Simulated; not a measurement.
# C on Nb(110): change of the work function, part 2 of 4

Aim: the work function of Nb(110) at several coverages of C (hollow site), and the dipole that each adsorbate carries.

Plane-wave DFT, PBE, built-in PAW.

So far, work function, upper face (eV): step 2 (the clean slab) 4.49.

### Step 3. The covered slab, k-mesh 4×4×1, coverage 0.111 ML

System of this step: Nb36C (C/Nb(110)). The cell holds 37 atoms: 36 Nb and 1 C. Cell: a = 8.574 Å, b = 8.574 Å, c = 26.842 Å, α = 90.0°, β = 90.0°, γ = 70.5°. Vacuum lies along c.

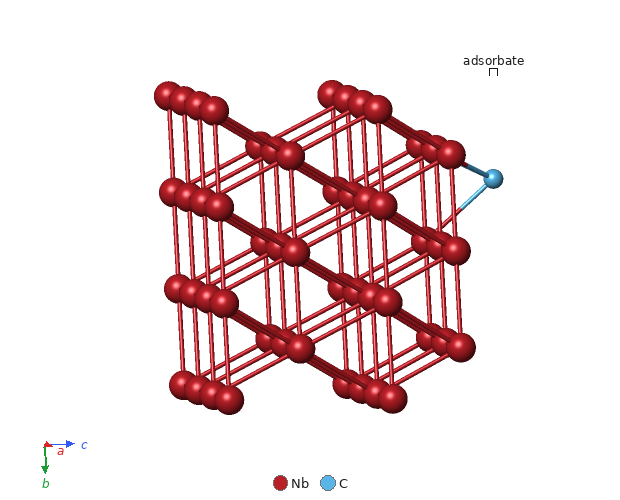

The cell of this step (niobium red, carbon blue). Some periodic images of atoms are drawn too.

The clean slab as it ended is repeated in the plane and the adsorbate is set on one face; the cell's size fixes the coverage, and the k-mesh shrinks with it to keep the sampling density about even. Adsorbate and upper layers relax, since the dipole depends on the height.

input.yaml reads:

```yaml
crystal:
  lattice:
    - [7.0003571337, -4.95, 0.0]
    - [7.0003571337, 4.95, 0.0]
    - [0.0, 0.0, 26.8421515293]
  atoms:
    - { symbol: Nb, position: [0.0, 0.0, 0.3352935397] }
    - { symbol: Nb, position: [0.1666666667, 0.1666666667, 0.4222259295] }
    - { symbol: Nb, position: [0.0, 0.0, 0.5102452155] }
    - { symbol: Nb, position: [0.1666666667, 0.1666666667, 0.5940889744] }
    - { symbol: Nb, position: [0.0, 0.3333333333, 0.3352935397] }
    - { symbol: Nb, position: [0.1666666667, 0.5, 0.4222259295] }
    - { symbol: Nb, position: [0.0, 0.3333333333, 0.5102452155] }
    - { symbol: Nb, position: [0.1666666667, 0.5, 0.5940889744] }
    - { symbol: Nb, position: [0.0, 0.6666666667, 0.3352935397] }
    - { symbol: Nb, position: [0.1666666667, 0.8333333333, 0.4222259295] }
    - { symbol: Nb, position: [0.0, 0.6666666667, 0.5102452155] }
    - { symbol: Nb, position: [0.1666666667, 0.8333333333, 0.5940889744] }
    - { symbol: Nb, position: [0.3333333333, 0.0, 0.3352935397] }
    - { symbol: Nb, position: [0.5, 0.1666666667, 0.4222259295] }
    - { symbol: Nb, position: [0.3333333333, 0.0, 0.5102452155] }
    - { symbol: Nb, position: [0.5, 0.1666666667, 0.5940889744] }
    - { symbol: Nb, position: [0.3333333333, 0.3333333333, 0.3352935397] }
    - { symbol: Nb, position: [0.5, 0.5, 0.4222259295] }
    - { symbol: Nb, position: [0.3333333333, 0.3333333333, 0.5102452155] }
    - { symbol: Nb, position: [0.5, 0.5, 0.5940889744] }
    - { symbol: Nb, position: [0.3333333333, 0.6666666667, 0.3352935397] }
    - { symbol: Nb, position: [0.5, 0.8333333333, 0.4222259295] }
    - { symbol: Nb, position: [0.3333333333, 0.6666666667, 0.5102452155] }
    - { symbol: Nb, position: [0.5, 0.8333333333, 0.5940889744] }
    - { symbol: Nb, position: [0.6666666667, 0.0, 0.3352935397] }
    - { symbol: Nb, position: [0.8333333333, 0.1666666667, 0.4222259295] }
    - { symbol: Nb, position: [0.6666666667, 0.0, 0.5102452155] }
    - { symbol: Nb, position: [0.8333333333, 0.1666666667, 0.5940889744] }
    - { symbol: Nb, position: [0.6666666667, 0.3333333333, 0.3352935397] }
    - { symbol: Nb, position: [0.8333333333, 0.5, 0.4222259295] }
    - { symbol: Nb, position: [0.6666666667, 0.3333333333, 0.5102452155] }
    - { symbol: Nb, position: [0.8333333333, 0.5, 0.5940889744] }
    - { symbol: Nb, position: [0.6666666667, 0.6666666667, 0.3352935397] }
    - { symbol: Nb, position: [0.8333333333, 0.8333333333, 0.4222259295] }
    - { symbol: Nb, position: [0.6666666667, 0.6666666667, 0.5102452155] }
    - { symbol: Nb, position: [0.8333333333, 0.8333333333, 0.5940889744] }
    - { symbol: C, position: [0.28, 0.28, 0.6647064603] }
kpoints:
  mp_grid: { grid: [4, 4, 1] }
hamiltonian:
  xc: pbe
scf:
  occupations: { method: fermi_dirac, width: 0.1 }
  convergence: { dr2_threshold: 1.0e-08 }
efield:
  axis: 3
  dipole_correction: true
  ramp_position: 0.97
  ramp_width: 0.06
relax:
  f_tol: 0.02
  max_steps: 60
  constraints:
    - { sites: [0, 1, 4, 5, 8, 9, 12, 13, 16, 17, 20, 21, 24, 25, 28, 29, 32, 33] }
output:
  write_potential: true
  write_density: true
  volumetric_format: npy
```

Command:

```
$ dft run input.yaml --threads 4 --pin off --max-ram 16384MiB --backend cpu --events-out ev --progress --plain --runs-dir out
```

Numbers of over 12 decimals in the logs are rounded to 6 here.

Output:

```text
[...]
Crystal: 37 atoms, lattice volume = 1860.256 Å³
Basis set: ecut = 420 eV, 36455 PW (Γ), exchange–correlation on 120×120×360 points (8 copies of the dense FFT grid, shifted against one another)
Bands: 284, of which v1, the nominal top of the filled ones, is band 236 counted from 1 (235 counted from 0)
Symmetry: 2 space group operations
[...]
k-points: 7 of 16 (time reversal used)
[...]
SCF iter   1: F=—  HF=-164113.679833 eV  |F-HF|=—  |Δ(HF+E_count)|=         —  Δρ=9.49e-3  dr2=2.95e1  ethr=1.77e-3  p=-0.202 e·Å  D=-1.97e-2 V/Å  ΔV_dip=0.53 eV  dr2_dipole=4.40e-2  V_vac-E_F(+/−)=5.41/4.88 eV  ⟨swp⟩=11.0  Hψ=9837  notcnv=0
[...]
SCF iter   9: F=-164112.759486 eV  HF=-164112.759486 eV  |F-HF|=1.97e-8  |Δ(HF+E_count)|=   1.34e-7  Δρ=4.84e-7  dr2=8.33e-9  ethr=2.12e-12  p=-0.197 e·Å  D=-1.92e-2 V/Å  ΔV_dip=0.52 eV  dr2_dipole=7.23e-11  V_vac-E_F(+/−)=5.04/4.52 eV  ⟨swp⟩=10.9  Hψ=14331  notcnv=0
SCF 1 converged in 9 iterations: F = -164112.759486 eV  dr2 = 8.33e-9
[...]
relax step   1: F+E_penalty+E_count = -164112.75948627 eV  Δ(F+E_penalty+E_count) = +0.000e0 eV  max|allowed force component| = 4.365e0 eV/Å  Δτ_max = 0.0000 Å  (9 SCF iters, accepted)
[...]
SCF iter   9: F=-164114.029482 eV  HF=-164114.029482 eV  |F-HF|=3.89e-8  |Δ(HF+E_count)|=   1.55e-7  Δρ=5.04e-7  dr2=7.27e-9  ethr=2.12e-12  p=-0.151 e·Å  D=-1.47e-2 V/Å  ΔV_dip=0.39 eV  dr2_dipole=2.14e-10  V_vac-E_F(+/−)=4.92/4.52 eV  ⟨swp⟩=10.9  Hψ=14515  notcnv=0
SCF 2 converged in 9 iterations: F = -164114.029482 eV  dr2 = 7.27e-9
relax step   2: F+E_penalty+E_count = -164114.02948181 eV  Δ(F+E_penalty+E_count) = -1.270e0 eV  max|allowed force component| = 4.247e0 eV/Å  Δτ_max = 0.1949 Å  (9 SCF iters, accepted)
[...]
SCF iter   9: F=-164114.972013 eV  HF=-164114.972013 eV  |F-HF|=2.24e-8  |Δ(HF+E_count)|=   1.04e-7  Δρ=3.51e-7  dr2=3.49e-9  ethr=2.12e-12  p=-0.098 e·Å  D=-9.56e-3 V/Å  ΔV_dip=0.26 eV  dr2_dipole=1.66e-10  V_vac-E_F(+/−)=4.78/4.52 eV  ⟨swp⟩=10.7  Hψ=14173  notcnv=0
SCF 3 converged in 9 iterations: F = -164114.972013 eV  dr2 = 3.49e-9
relax step   3: F+E_penalty+E_count = -164114.97201336 eV  Δ(F+E_penalty+E_count) = -9.425e-1 eV  max|allowed force component| = 2.681e0 eV/Å  Δτ_max = 0.1937 Å  (9 SCF iters, accepted)
[... from here on, the SCF cycles and remarks between the steps are left out ...]
relax step   4: F+E_penalty+E_count = -164115.42463754 eV  Δ(F+E_penalty+E_count) = -4.526e-1 eV  max|allowed force component| = 7.966e-1 eV/Å  Δτ_max = 0.1949 Å  (9 SCF iters, accepted)
relax step   5: F+E_penalty+E_count = -164115.61787579 eV  Δ(F+E_penalty+E_count) = -1.932e-1 eV  max|allowed force component| = 2.874e-1 eV/Å  Δτ_max = 0.1948 Å  (9 SCF iters, accepted)
relax step   6: F+E_penalty+E_count = -164115.66006635 eV  Δ(F+E_penalty+E_count) = -4.219e-2 eV  max|allowed force component| = 1.616e-1 eV/Å  Δτ_max = 0.1599 Å  (9 SCF iters, accepted)
relax step   7: F+E_penalty+E_count = -164115.73450866 eV  Δ(F+E_penalty+E_count) = -7.444e-2 eV  max|allowed force component| = 4.446e-1 eV/Å  Δτ_max = 0.2000 Å  (9 SCF iters, accepted)
relax step   8: F+E_penalty+E_count = -164115.86238467 eV  Δ(F+E_penalty+E_count) = -1.279e-1 eV  max|allowed force component| = 5.709e-1 eV/Å  Δτ_max = 0.1872 Å  (9 SCF iters, accepted)
relax step   9: F+E_penalty+E_count = -164116.10914578 eV  Δ(F+E_penalty+E_count) = -2.468e-1 eV  max|allowed force component| = 8.740e-1 eV/Å  Δτ_max = 0.1945 Å  (9 SCF iters, accepted)
relax step  10: F+E_penalty+E_count = -164116.35000902 eV  Δ(F+E_penalty+E_count) = -2.409e-1 eV  max|allowed force component| = 8.077e-1 eV/Å  Δτ_max = 0.1935 Å  (9 SCF iters, accepted)
relax step  11: F+E_penalty+E_count = -164116.48593235 eV  Δ(F+E_penalty+E_count) = -1.359e-1 eV  max|allowed force component| = 6.206e-1 eV/Å  Δτ_max = 0.1958 Å  (9 SCF iters, accepted)
relax step  12: F+E_penalty+E_count = -164116.51667047 eV  Δ(F+E_penalty+E_count) = -3.074e-2 eV  max|allowed force component| = 1.183e-1 eV/Å  Δτ_max = 0.0520 Å  (9 SCF iters, accepted)
relax step  13: F+E_penalty+E_count = -164116.52205787 eV  Δ(F+E_penalty+E_count) = -5.387e-3 eV  max|allowed force component| = 5.579e-2 eV/Å  Δτ_max = 0.0240 Å  (8 SCF iters, accepted)
relax step  14: F+E_penalty+E_count = -164116.52290026 eV  Δ(F+E_penalty+E_count) = -8.424e-4 eV  max|allowed force component| = 2.343e-2 eV/Å  Δτ_max = 0.0112 Å  (7 SCF iters, accepted)
SCF iter   1: F=—  HF=-164116.523983 eV  |F-HF|=—  |Δ(HF+E_count)|=         —  Δρ=1.33e-4  dr2=5.49e-4  ethr=8.37e-7  p=0.013 e·Å  D=1.29e-3 V/Å  ΔV_dip=-0.03 eV  dr2_dipole=5.75e-6  V_vac-E_F(+/−)=4.50/4.53 eV  ⟨swp⟩=2.0  Hψ=3092  notcnv=0
[...]
SCF iter   6: F=-164116.523005 eV  HF=-164116.523005 eV  |F-HF|=1.71e-8  |Δ(HF+E_count)|=   8.38e-8  Δρ=3.91e-7  dr2=4.96e-9  ethr=2.12e-12  p=0.013 e·Å  D=1.26e-3 V/Å  ΔV_dip=-0.03 eV  dr2_dipole=7.03e-12  V_vac-E_F(+/−)=4.50/4.53 eV  ⟨swp⟩=9.9  Hψ=13635  notcnv=0
SCF 15 converged in 6 iterations: F = -164116.523005 eV  dr2 = 4.96e-9
relax step  15: F+E_penalty+E_count = -164116.52300545 eV  Δ(F+E_penalty+E_count) = -1.052e-4 eV  max|allowed force component| = 3.036e-3 eV/Å  Δτ_max = 0.0061 Å  (6 SCF iters, accepted)
NSCF: frozen V_eff on 7 k-points
the band table was solved once a step of the walk had ended and its energy, with any forces and stress, was formed, with the checks that follow a solve (7058 applications of the Hamiltonian). They found nothing against the state; the energy, forces and stress were not computed again (output.eigenvalues in the input reference)
SCF converged after 6 iterations
Free energy (F): -164116.523005 eV
[...]
Internal energy: -164114.976246 eV  (E = F + TS)
E sigma→0 (E₀):  -164115.749626 eV
Entropy (-TS):   -1.546760 eV (-41.804 meV/atom)
Fermi energy:    3.460561 eV
Dipole field:    D = 0.001264 V/Å  (p = 0.012998 e·Å, saw-weighted, corrected)
Work function:   Φ+ = 4.4988 eV   Φ− = 4.5327 eV
[...]
--- Forces (eV/Å), atoms counted from 1 ---
  atom   1  Nb     0.00312191     0.00000000     0.30997689
  atom   2  Nb     0.17695341     0.00000000    -0.25867798
  atom   3  Nb     0.00166898     0.00000000     0.00093668
  atom   4  Nb    -0.00181881     0.00000000    -0.00166654
  atom   5  Nb    -0.01881934    -0.01080220     0.31912651
  atom   6  Nb     0.00030417    -0.02262177    -0.31357156
  atom   7  Nb    -0.00073871     0.00202521    -0.00005206
  atom   8  Nb    -0.00168690     0.00279307     0.00008536
  atom   9  Nb    -0.00002197    -0.07176662     0.32672765
  atom  10  Nb     0.07316848     0.02766007    -0.34008789
  atom  11  Nb    -0.00016480    -0.00149941    -0.00143826
  atom  12  Nb     0.00038096    -0.00021606    -0.00065692
  atom  13  Nb    -0.01881934     0.01080220     0.31912651
  atom  14  Nb     0.00030417     0.02262177    -0.31357156
  atom  15  Nb    -0.00073871    -0.00202521    -0.00005206
  atom  16  Nb    -0.00168690    -0.00279307     0.00008536
  atom  17  Nb     0.00005181     0.00000000     0.35293090
  atom  18  Nb    -0.17604917     0.00000000    -0.25922530
  atom  19  Nb    -0.00244782     0.00000000    -0.00303626
  atom  20  Nb    -0.00002131     0.00000000     0.00299053
  atom  21  Nb     0.01878121    -0.01086449     0.31896680
  atom  22  Nb    -0.07224021    -0.02716036    -0.34012533
  atom  23  Nb     0.00043458    -0.00038115     0.00015230
  atom  24  Nb    -0.00006760     0.00049572    -0.00112448
  atom  25  Nb    -0.00002197     0.07176662     0.32672765
  atom  26  Nb     0.07316848    -0.02766007    -0.34008789
  atom  27  Nb    -0.00016480     0.00149941    -0.00143826
  atom  28  Nb     0.00038096     0.00021606    -0.00065692
  atom  29  Nb     0.01878121     0.01086449     0.31896680
  atom  30  Nb    -0.07224021     0.02716036    -0.34012533
  atom  31  Nb     0.00043458     0.00038115     0.00015230
  atom  32  Nb    -0.00006760    -0.00049572    -0.00112448
  atom  33  Nb    -0.00321667     0.00000000     0.30993754
  atom  34  Nb     0.00011559     0.00000000    -0.39145560
  atom  35  Nb    -0.00041104     0.00000000     0.00117435
  atom  36  Nb     0.00089685     0.00000000     0.00007319
  atom  37  C      0.00249932     0.00000000     0.00004188
  max |Σ_I F_I| component: 4.50e-6 eV/Å
--- Band table (eV; the first three rows and the last of 7) ---
  k-point 0: bands = [... 232 lower, 3.4828, 3.5424, 3.5779, 3.6447, 3.6763, 3.7317, 3.7637, 3.7901, ... 44 higher]
  k-point 1: bands = [... 232 lower, 3.4009, 3.4250, 3.4362, 3.5070, 3.5262, 3.5761, 3.6337, 3.6517, ... 44 higher]
  k-point 2: bands = [... 232 lower, 3.2973, 3.3028, 3.3099, 3.3807, 3.4451, 3.4972, 3.6115, 3.6514, ... 44 higher]
  k-point 6: bands = [... 232 lower, 3.2648, 3.3248, 3.3351, 3.3519, 3.3707, 3.4135, 3.4756, 3.4913, ... 44 higher]
--- Relaxed structure (15 steps of the walk, 15 accepted, 0 SCFs on fresh bases) ---
  F+E_penalty+E_count = -164116.52300545 eV   max|allowed force component| = 3.036e-3 eV/Å
  atoms:
    - { symbol: Nb, position: [0.0, 0.0, 0.335294] }
    - { symbol: Nb, position: [0.166667, 0.166667, 0.422226] }
    - { symbol: Nb, position: [0.00284134, 0.00284134, 0.510374] }
    - { symbol: Nb, position: [0.176364, 0.176364, 0.593829] }
    - { symbol: Nb, position: [2.7755575615628914e-17, 0.333333, 0.335294] }
    - { symbol: Nb, position: [0.1666666667, 0.5, 0.422226] }
    - { symbol: Nb, position: [-0.000421775, 0.335311, 0.510036] }
    - { symbol: Nb, position: [0.127023, 0.539725, 0.597617] }
    - { symbol: Nb, position: [5.551115123125783e-17, 0.666667, 0.335294] }
    - { symbol: Nb, position: [0.166667, 0.833333, 0.422226] }
    - { symbol: Nb, position: [-0.00523429, 0.671920, 0.507982] }
    - { symbol: Nb, position: [0.169907, 0.842212, 0.595337] }
    - { symbol: Nb, position: [0.333333, 2.7755575615628914e-17, 0.335294] }
    - { symbol: Nb, position: [0.5, 0.1666666667, 0.422226] }
    - { symbol: Nb, position: [0.335311, -0.000421775, 0.510036] }
    - { symbol: Nb, position: [0.539725, 0.127023, 0.597617] }
    - { symbol: Nb, position: [0.3333333333, 0.3333333333, 0.335294] }
    - { symbol: Nb, position: [0.500000, 0.500000, 0.422226] }
    - { symbol: Nb, position: [0.333367, 0.333367, 0.513372] }
    - { symbol: Nb, position: [0.490365, 0.490365, 0.593801] }
    - { symbol: Nb, position: [0.3333333333, 0.666667, 0.335294] }
    - { symbol: Nb, position: [0.500000, 0.833333, 0.422226] }
    - { symbol: Nb, position: [0.331357, 0.667161, 0.510030] }
    - { symbol: Nb, position: [0.496784, 0.824501, 0.595337] }
    - { symbol: Nb, position: [0.666667, 5.551115123125783e-17, 0.335294] }
    - { symbol: Nb, position: [0.833333, 0.166667, 0.422226] }
    - { symbol: Nb, position: [0.671920, -0.00523429, 0.507982] }
    - { symbol: Nb, position: [0.842212, 0.169907, 0.595337] }
    - { symbol: Nb, position: [0.666667, 0.3333333333, 0.335294] }
    - { symbol: Nb, position: [0.833333, 0.500000, 0.422226] }
    - { symbol: Nb, position: [0.667161, 0.331357, 0.510030] }
    - { symbol: Nb, position: [0.824501, 0.496784, 0.595337] }
    - { symbol: Nb, position: [0.6666666667, 0.6666666667, 0.335294] }
    - { symbol: Nb, position: [0.833333, 0.833333, 0.422226] }
    - { symbol: Nb, position: [0.663839, 0.663839, 0.510370] }
    - { symbol: Nb, position: [0.833324, 0.833324, 0.594285] }
    - { symbol: C, position: [0.333350, 0.333350, 0.603520] }
```

Run time: 40 min. Hardware: 4 threads of Arm Neoverse V1, shared host; peak memory 9.4 GiB; 2.6 h of CPU time.

The steps of the relaxation:

```
step  energy less that of the first step (eV)  largest force component (eV/Å)
   1                                   0.0000                          4.3651
   2                                  -1.2700                          4.2474
   3                                  -2.2125                          2.6808
   4                                  -2.6652                          0.7966
   5                                  -2.8584                          0.2874
   6                                  -2.9006                          0.1616
   7                                  -2.9750                          0.4446
   8                                  -3.1029                          0.5709
   9                                  -3.3497                          0.8740
  10                                  -3.5905                          0.8077
  11                                  -3.7264                          0.6206
  12                                  -3.7572                          0.1183
  13                                  -3.7626                          0.0558
  14                                  -3.7634                          0.0234
  15                                  -3.7635                          0.0030
```

Forces are held to the 2 operations that the run works with; a distortion that breaks them can't arise in this run.

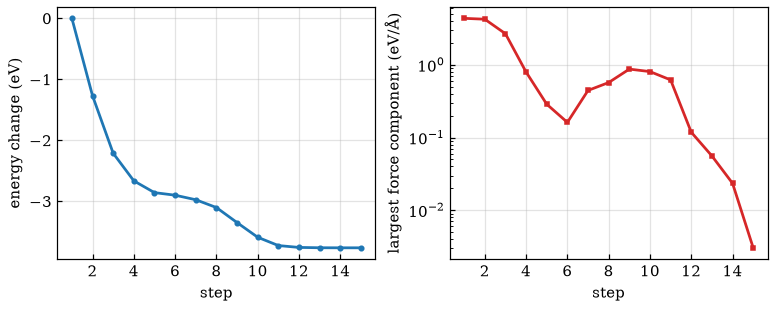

Energy and largest force along the relaxation.

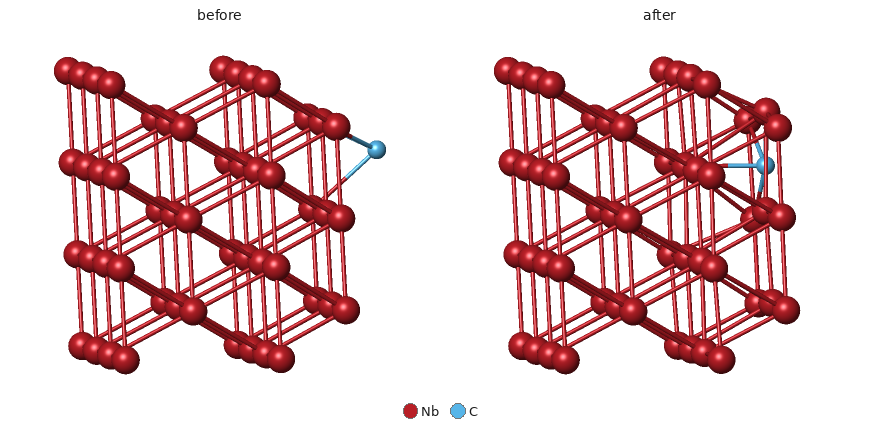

The structure before and after the relaxation, drawn at the same scale.

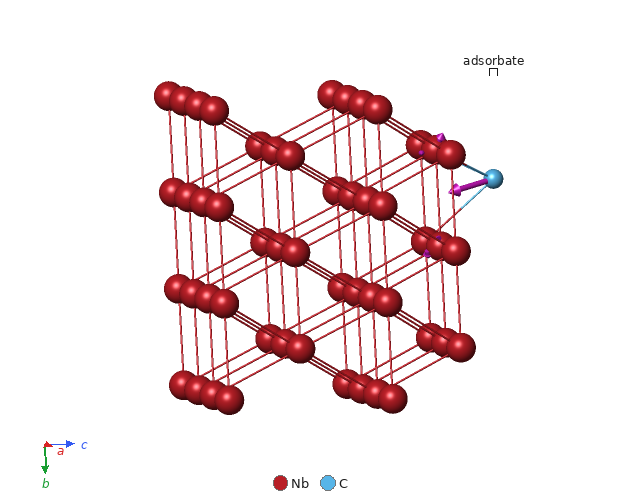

Displacements in the relaxation, scaled; the longest in the cell stands for 1.80 Å. Some periodic images of atoms are drawn too.

The atoms that moved most (Å):

```
atom      dx      dy      dz  length
 C37   0.747   0.000  -1.642   1.804
 Nb8   0.001   0.393   0.095   0.404
Nb16   0.001  -0.393   0.095   0.404
 Nb4   0.136   0.000  -0.007   0.136
Nb20  -0.135   0.000  -0.008   0.135
Nb12   0.085   0.028   0.033   0.095
Nb28   0.085  -0.028   0.033   0.095
Nb24  -0.084  -0.028   0.034   0.095
```

Final coordinates:

```
Nb C
1.0
     7.00036   -4.95000    0.00000
     7.00036    4.95000    0.00000
     0.00000    0.00000   26.84215
Nb C
36 1
Cartesian
  0.0000 0.0000 9.0000
  2.3335 0.0000 11.3335
  0.0398 0.0000 13.6995
  2.4692 0.0000 15.9396
  2.3335 1.6500 9.0000
  4.6669 1.6500 11.3335
  2.3443 1.6619 13.6905
  4.6675 2.0429 16.0413
  4.6669 3.3000 9.0000
  7.0004 3.3000 11.3335
  4.6670 3.3519 13.6353
  7.0852 3.3279 15.9801
  2.3335 -1.6500 9.0000
  4.6669 -1.6500 11.3335
  2.3443 -1.6619 13.6905
  4.6675 -2.0429 16.0413
  4.6669 0.0000 9.0000
  7.0004 0.0000 11.3335
  4.6674 0.0000 13.7800
  6.8655 0.0000 15.9389
  7.0004 1.6500 9.0000
  9.3338 1.6500 11.3335
  6.9900 1.6622 13.6903
  9.2495 1.6222 15.9801
  4.6669 -3.3000 9.0000
  7.0004 -3.3000 11.3335
  4.6670 -3.3519 13.6353
  7.0852 -3.3279 15.9801
  7.0004 -1.6500 9.0000
  9.3338 -1.6500 11.3335
  6.9900 -1.6622 13.6903
  9.2495 -1.6222 15.9801
  9.3338 0.0000 9.0000
  11.6673 0.0000 11.3335
  9.2942 0.0000 13.6994
  11.6671 0.0000 15.9519
  4.6671 0.0000 16.1998
```

This step gave:

* energy at zero smearing: -164115.7496 eV
* work function, upper face: 4.499 eV
* work function, lower face: 4.533 eV
* dipole along the normal: 0.01300 e·Å
* step between the vacuum levels: -0.03393 eV

Running mean over 2.333 Å of the planar mean; the ramp of the sawtooth is left out. Electron's electrostatic potential energy less the Fermi level against z:

```
z (Å)  electron's electrostatic potential energy less the Fermi level (eV)
    4                                                                 4.53
    6                                                                 4.34
    8                                                                -5.88
   10                                                                -11.0
   12                                                                -10.8
   14                                                                -11.1
   16                                                                -11.5
   18                                                                 2.86
   20                                                                 4.48
   22                                                                 4.50
```

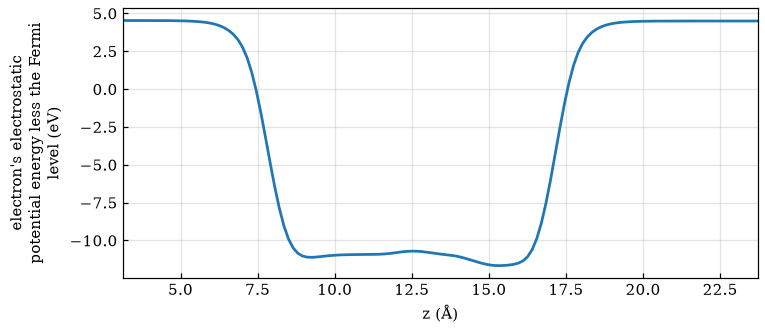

Electron's electrostatic potential energy less the Fermi level, plotted against z.

The relaxation took 15 steps and lowered the energy by 3.8 eV; the largest force on the free atoms ends at 0.0030 eV/Å.

The covered face has 4.50 eV, +0.01 eV against the clean one; the bare back face has moved by +0.00 eV, a measure of how thin the slab is. The added atoms end 0.2 Å over the highest substrate atom on average, so this is no overlayer any more.

(Continued in part 3 of 4.)

[Logs are printed without paths, hosts, clocks, repeated set-up lines and the standing remarks that a program may print on its own settings, such as how far it seeks lower states.]

[Hosts, paths, dates, database ids (printed as entryN), source tags and the programs' standing remarks are cut or masked in the printed files.]

[Maps of the electrostatic potential energy from the program leave out the sawtooth potential of an applied field or a dipole correction, so their vacuum need not be flat; planar profiles and work functions include it.]
